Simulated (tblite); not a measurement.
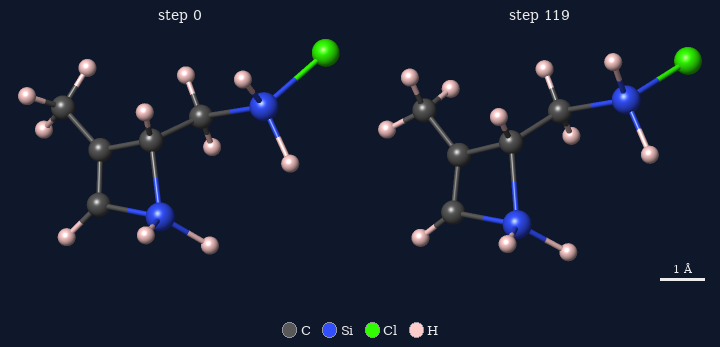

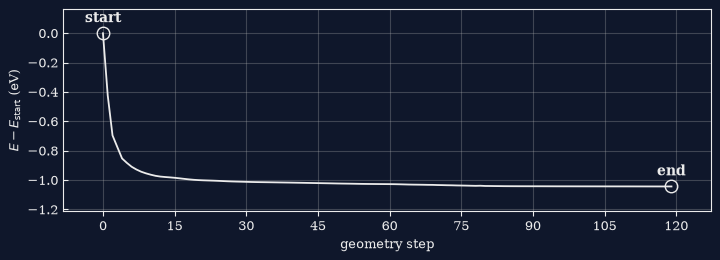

First and last geometry of a relaxation of C5H11ClSi2, with the history of the run. A ball-and-stick model, seen at a tilt.

Method: GFN2-xTB geometry optimisation, gas phase (tblite 0.8.0). 

What do the curves and the structures tell?

Answer. It converged. An H atom moves most after the best rigid fit: 0.70 Å. Largest moves by element: H 0.70 Å, C 0.26 Å, Cl 0.24 Å, Si 0.21 Å. Among the contacts that change: C–Si 1.821 → 1.935 Å, C–Si 1.790 → 1.880 Å, Cl–Si 2.089 → 2.023 Å, C–C 1.278 → 1.341 Å. Among the angles between lasting bonds that change: C–C–C 95.7° → 104.8°, Si–C–H 129.4° → 138.3°, C–C–Si 102.0° → 95.0°. Among other motions, torsion angles change about C–C by about 40°. After 119 geometry steps the energy has fallen by 1.043 eV.

Time and hardware: the GFN2-xTB geometry optimisation behind this (19 atoms in its input) took 3.5 s of wall time on one thread of Intel Xeon at 2.7 GHz, with a peak memory of 0.18 GiB. The host was shared with other jobs.
